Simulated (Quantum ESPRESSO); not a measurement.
## CoO: single-point calculation (part 1 of 2)

System: CoO (2 atoms in the cell).
Method: Kohn-Sham DFT of a periodic cell, PBE, SG15 PBE 1.2, spin-polarised (Quantum ESPRESSO 7.5).

The structure was built on a prototype by a generator; it need not be a known phase.

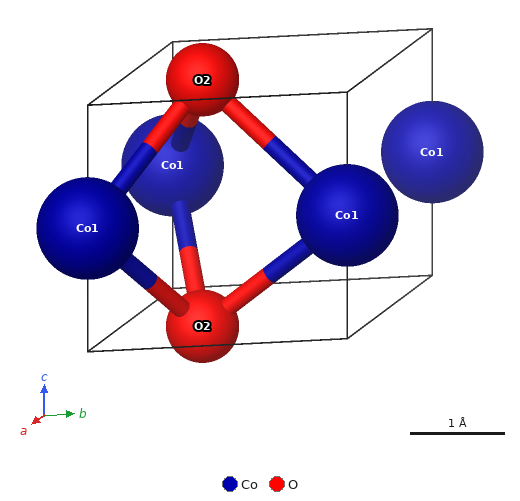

The structure as given in the input (ball-and-stick view of the cell of the calculation, seen slightly off an axis; atoms are numbered from 1 in the order of the input). An atom can appear more than once, as a periodic image. Near neighbours in the periodic cell (some may lie outside the picture): Co has 6 O at 2.13 Å; O has 6 Co at 2.13 Å.

Input file
```
&CONTROL
  calculation = 'scf'
  prefix = 'pwscf'
  outdir = './tmp'
  pseudo_dir = './pseudo'
  tprnfor = .true.
  tstress = .true.
  disk_io = 'nowf'
/
&SYSTEM
  ibrav = 0
  nat = 2
  ntyp = 2
  ecutwfc = 88
  nbnd = 21
  occupations = 'smearing'
  smearing = 'fd'
  degauss = 0.00367493
  nspin = 2
  starting_magnetization(1) = 0.1176
  starting_magnetization(2) = 0
/
&ELECTRONS
  conv_thr = 4d-10
  electron_maxstep = 120
  mixing_beta = 0.3
/
ATOMIC_SPECIES
Co    58.9332 Co_ONCV_PBE-1.2.upf
O     15.9990 O_ONCV_PBE-1.2.upf
CELL_PARAMETERS angstrom
   2.8284500000    0.0000000000    0.0000000000
  -1.4142300000    2.4495100000    0.0000000000
   0.0000000000    0.0000000000    2.7217200000
ATOMIC_POSITIONS crystal
Co     0.0000000000    0.0000000000    0.5000000000
O      0.6666700000    0.3333300000    0.0000000000
K_POINTS automatic
4 4 3 0 0 0
```

Hardware: 2 threads of Arm Neoverse V1, 24 GiB of memory available, shared host.

Run as:
```bash
OMP_NUM_THREADS=1 mpirun -n 2 pw.x -nk 2 -in pw.in > pw.out
```

The program's output
```
This program is part of the open-source Quantum ESPRESSO suite
     for quantum simulation of materials; please cite
         "P. Giannozzi et al., J. Phys.:Condens. Matter 21 395502 (2009);
         "P. Giannozzi et al., J. Phys.:Condens. Matter 29 465901 (2017);
         "P. Giannozzi et al., J. Chem. Phys. 152 154105 (2020);
          URL
     in publications or presentations arising from this work. More details at

     Message from routine setup:
     using ibrav=0 with symmetry is DISCOURAGED, use correct ibrav instead

     K-points division:     npool     =       2
     Subspace diagonalization in iterative solution of the eigenvalue problem:
     a serial algorithm will be used

     G-vector sticks info
     --------------------
     sticks:   dense  smooth     PW     G-vecs:    dense   smooth      PW
     Sum         685     685    223                14203    14203    2591

     Using Slab Decomposition

     bravais-lattice index     =            0
     lattice parameter (alat)  =       5.3450  a.u.
     unit-cell volume          =     127.2529 (a.u.)^3
     number of atoms/cell      =            2
     number of atomic types    =            2
     number of electrons       =        23.00
     number of Kohn-Sham states=           21
     kinetic-energy cutoff     =      88.0000  Ry
     charge density cutoff     =     352.0000  Ry
     scf convergence threshold =      4.0E-10
     mixing beta               =       0.3000
     number of iterations used =            8  plain     mixing
     Exchange-correlation= PBE
                           (   1   4   3   4   0   0   0)

     celldm(1)=   5.344996  celldm(2)=   0.000000  celldm(3)=   0.000000
     celldm(4)=   0.000000  celldm(5)=   0.000000  celldm(6)=   0.000000

     crystal axes: (cart. coord. in units of alat)
               a(1) = (   1.000000   0.000000   0.000000 )
               a(2) = (  -0.500002   0.866026   0.000000 )
               a(3) = (   0.000000   0.000000   0.962266 )

     reciprocal axes: (cart. coord. in units 2 pi/alat)
               b(1) = (  1.000000  0.577352 -0.000000 )
               b(2) = (  0.000000  1.154700  0.000000 )
               b(3) = (  0.000000 -0.000000  1.039214 )

     PseudoPot. # 1 for Co read from file:
     Co_ONCV_PBE-1.2.upf
     Pseudo is Norm-conserving, Zval = 17.0
     Generated using ONCVPSP code by D. R. Hamann
     Using radial grid of  602 points,  6 beta functions with:
                l(1) =   0
                l(2) =   0
                l(3) =   1
                l(4) =   1
                l(5) =   2
                l(6) =   2

     PseudoPot. # 2 for O  read from file:
     O_ONCV_PBE-1.2.upf
     Pseudo is Norm-conserving, Zval =  6.0
     Generated using ONCVPSP code by D. R. Hamann
     Using radial grid of  602 points,  4 beta functions with:
                l(1) =   0
                l(2) =   0
                l(3) =   1
                l(4) =   1

     atomic species   valence    mass     pseudopotential
     Co               17.00    58.93320     Co( 1.00)
     O                 6.00    15.99900     O ( 1.00)

     Starting magnetic structure
     atomic species   magnetization
     Co              0.118
     O               0.000

      2 Sym. Ops. (no inversion) found

   Cartesian axes

     site n.     atom                  positions (alat units)
         1        Co     tau(   1) = (   0.0000000   0.0000000   0.4811328  )
         2        O      tau(   2) = (   0.5000044   0.2886723   0.0000000  )

     number of k points=    20  Fermi-Dirac smearing, width (Ry)=  0.0037
                       cart. coord. in units 2pi/alat
        k(    1) = (   0.0000000   0.0000000   0.0000000), wk =   0.0208333
        k(    2) = (   0.0000000   0.0000000   0.3464047), wk =   0.0416667
        k(    3) = (   0.0000000   0.2886751   0.0000000), wk =   0.0416667
        k(    4) = (   0.0000000   0.2886751   0.3464047), wk =   0.0833333
        k(    5) = (   0.0000000  -0.5773502   0.0000000), wk =   0.0208333
        k(    6) = (   0.0000000  -0.5773502   0.3464047), wk =   0.0416667
        k(    7) = (   0.2500000   0.1443381   0.0000000), wk =   0.0416667
        k(    8) = (   0.2500000   0.1443381   0.3464047), wk =   0.0833333
        k(    9) = (   0.2500000   0.4330131   0.0000000), wk =   0.0416667
        k(   10) = (   0.2500000   0.4330131   0.3464047), wk =   0.0833333
        k(   11) = (   0.2500000  -0.4330121   0.0000000), wk =   0.0416667
        k(   12) = (   0.2500000  -0.4330121   0.3464047), wk =   0.0833333
        k(   13) = (   0.2500000  -0.1443370   0.0000000), wk =   0.0416667
        k(   14) = (   0.2500000  -0.1443370   0.3464047), wk =   0.0833333
        k(   15) = (  -0.5000000  -0.2886761   0.0000000), wk =   0.0208333
        k(   16) = (  -0.5000000  -0.2886761   0.3464047), wk =   0.0416667
        k(   17) = (  -0.5000000  -0.0000010   0.0000000), wk =   0.0416667
        k(   18) = (  -0.5000000  -0.0000010   0.3464047), wk =   0.0833333
        k(   19) = (  -0.5000000  -0.8660263   0.0000000), wk =   0.0208333
        k(   20) = (  -0.5000000  -0.8660263   0.3464047), wk =   0.0416667

     Dense  grid:    14203 G-vectors     FFT dimensions: (  32,  32,  32)

     Generating pointlists ...
     new r_m :   0.3100 (alat units)  1.6570 (a.u.) for type    1
     new r_m :   0.3100 (alat units)  1.6570 (a.u.) for type    2

     Initial potential from superposition of free atoms

     starting charge      22.9616, renormalised to      23.0000
     Starting wfcs are random

     Self-consistent Calculation

     iteration #  1     ecut=    88.00 Ry     beta= 0.30
     Davidson diagonalization with overlap
     ethr =  1.00E-02,  avg # of iterations =  8.8

     total energy              =    -302.81728021 Ry
     estimated scf accuracy    <       0.25151243 Ry

     total magnetization       =     2.99 Bohr mag/cell
     absolute magnetization    =     2.99 Bohr mag/cell

     iteration #  2     ecut=    88.00 Ry     beta= 0.30
     Davidson diagonalization with overlap
     ethr =  1.09E-03,  avg # of iterations =  1.6

     total energy              =    -302.84774210 Ry
     estimated scf accuracy    <       0.12279074 Ry

     total magnetization       =     2.15 Bohr mag/cell
     absolute magnetization    =     2.15 Bohr mag/cell

     iteration #  3     ecut=    88.00 Ry     beta= 0.30
     Davidson diagonalization with overlap
     ethr =  5.34E-04,  avg # of iterations =  1.0

     total energy              =    -302.87642217 Ry
     estimated scf accuracy    <       0.03481779 Ry

     total magnetization       =     2.97 Bohr mag/cell
     absolute magnetization    =     2.98 Bohr mag/cell

     iteration #  4     ecut=    88.00 Ry     beta= 0.30
     Davidson diagonalization with overlap
     ethr =  1.51E-04,  avg # of iterations =  1.0

     total energy              =    -302.88483219 Ry
     estimated scf accuracy    <       0.00653956 Ry

     total magnetization       =     2.99 Bohr mag/cell
     absolute magnetization    =     3.01 Bohr mag/cell

     iteration #  5     ecut=    88.00 Ry     beta= 0.30
     Davidson diagonalization with overlap
     ethr =  2.84E-05,  avg # of iterations =  1.5

     total energy              =    -302.88638029 Ry
     estimated scf accuracy    <       0.00132227 Ry

     total magnetization       =     3.00 Bohr mag/cell
     absolute magnetization    =     3.04 Bohr mag/cell

     iteration #  6     ecut=    88.00 Ry     beta= 0.30
     Davidson diagonalization with overlap
     ethr =  5.75E-06,  avg # of iterations =  3.2

     total energy              =    -302.88683080 Ry
     estimated scf accuracy    <       0.00032652 Ry

     total magnetization       =     3.00 Bohr mag/cell
     absolute magnetization    =     3.06 Bohr mag/cell

     iteration #  7     ecut=    88.00 Ry     beta= 0.30
     Davidson diagonalization with overlap
     ethr =  1.42E-06,  avg # of iterations =  1.4

     total energy              =    -302.88693752 Ry
     estimated scf accuracy    <       0.00016515 Ry

     total magnetization       =     3.00 Bohr mag/cell
     absolute magnetization    =     3.06 Bohr mag/cell

     iteration #  8     ecut=    88.00 Ry     beta= 0.30
     Davidson diagonalization with overlap
     ethr =  7.18E-07,  avg # of iterations =  2.0

     total energy              =    -302.88721680 Ry
     estimated scf accuracy    <       0.00002959 Ry

     total magnetization       =     3.00 Bohr mag/cell
     absolute magnetization    =     3.07 Bohr mag/cell

     iteration #  9     ecut=    88.00 Ry     beta= 0.30
     Davidson diagonalization with overlap
     ethr =  1.29E-07,  avg # of iterations =  1.5

     total energy              =    -302.88721863 Ry
     estimated scf accuracy    <       0.00000512 Ry

     total magnetization       =     3.00 Bohr mag/cell
     absolute magnetization    =     3.06 Bohr mag/cell

     iteration # 10     ecut=    88.00 Ry     beta= 0.30
     Davidson diagonalization with overlap
     ethr =  2.23E-08,  avg # of iterations =  2.0

     total energy              =    -302.88723660 Ry
     estimated scf accuracy    <       0.00000228 Ry

     total magnetization       =     3.00 Bohr mag/cell
     absolute magnetization    =     3.06 Bohr mag/cell

     iteration # 11     ecut=    88.00 Ry     beta= 0.30
     Davidson diagonalization with overlap
     ethr =  9.93E-09,  avg # of iterations =  2.0

     total energy              =    -302.88723686 Ry
     estimated scf accuracy    <       0.00000059 Ry

     total magnetization       =     3.00 Bohr mag/cell
     absolute magnetization    =     3.06 Bohr mag/cell

     iteration # 12     ecut=    88.00 Ry     beta= 0.30
     Davidson diagonalization with overlap
     ethr =  2.56E-09,  avg # of iterations =  2.0

     total energy              =    -302.88723812 Ry
     estimated scf accuracy    <       0.00000030 Ry

     total magnetization       =     3.00 Bohr mag/cell
     absolute magnetization    =     3.06 Bohr mag/cell

     iteration # 13     ecut=    88.00 Ry     beta= 0.30
     Davidson diagonalization with overlap
     ethr =  1.29E-09,  avg # of iterations =  2.0

     total energy              =    -302.88723918 Ry
     estimated scf accuracy    <       0.00000006 Ry

     total magnetization       =     3.00 Bohr mag/cell
     absolute magnetization    =     3.06 Bohr mag/cell

     iteration # 14     ecut=    88.00 Ry     beta= 0.30
     Davidson diagonalization with overlap
     ethr =  2.41E-10,  avg # of iterations =  2.0

     total energy              =    -302.88723920 Ry
     estimated scf accuracy    <       0.00000001 Ry

     total magnetization       =     3.00 Bohr mag/cell
     absolute magnetization    =     3.06 Bohr mag/cell

     iteration # 15     ecut=    88.00 Ry     beta= 0.30
     Davidson diagonalization with overlap
     ethr =  6.48E-11,  avg # of iterations =  2.0

     Magnetic moment per site  (integrated on atomic sphere of radius R)
     atom   1 (R=0.310)  charge= 14.6213  magn=  2.4957
     atom   2 (R=0.310)  charge=  5.7460  magn=  0.4427

     End of self-consistent calculation

 ------ SPIN UP ------------

          k = 0.0000 0.0000 0.0000 (  1737 PWs)   bands (ev):

   -81.6635 -45.3021 -45.1494 -45.1494  -5.3441  10.0914  10.0914  10.8010
    11.4874  12.1282  12.1282  14.0638  14.0639  15.8939  29.8844  31.3697
    31.3698  33.9870  35.8469  41.3722  41.3723

          k = 0.0000 0.0000 0.3464 (  1744 PWs)   bands (ev):

   -81.6594 -45.3504 -45.1454 -45.1454  -4.5824   7.2679  10.3805  10.3806
    11.7044  11.7045  12.6137  13.9779  13.9780  19.4280  25.2280  34.0047
    34.0047  36.8486  37.9208  37.9209  38.4895

          k = 0.0000 0.2887 0.0000 (  1770 PWs)   bands (ev):

   -81.6604 -45.2988 -45.1791 -45.1568  -4.7829   8.4497  10.2675  10.4891
    11.0936  12.0597  12.9993  13.5348  13.6453  18.4669  26.8821  30.2875
    32.0958  33.2220  38.0842  41.5849  43.7286

          k = 0.0000 0.2887 0.3464 (  1776 PWs)   bands (ev):

   -81.6564 -45.3460 -45.1743 -45.1526  -4.1953   7.8436   9.3156   9.9367
    11.5144  12.1207  12.6554  13.4527  14.2186  20.8413  25.7896  28.6557
    31.9209  32.4011  38.3141  38.8151  44.0603

          k = 0.0000-0.5774 0.0000 (  1782 PWs)   bands (ev):
```

Timing: the PBE single point behind this (2 atoms in its input) took 12 s of wall time on 2 MPI ranks of Arm Neoverse V1. The machine was shared with other jobs, which can slow a run.
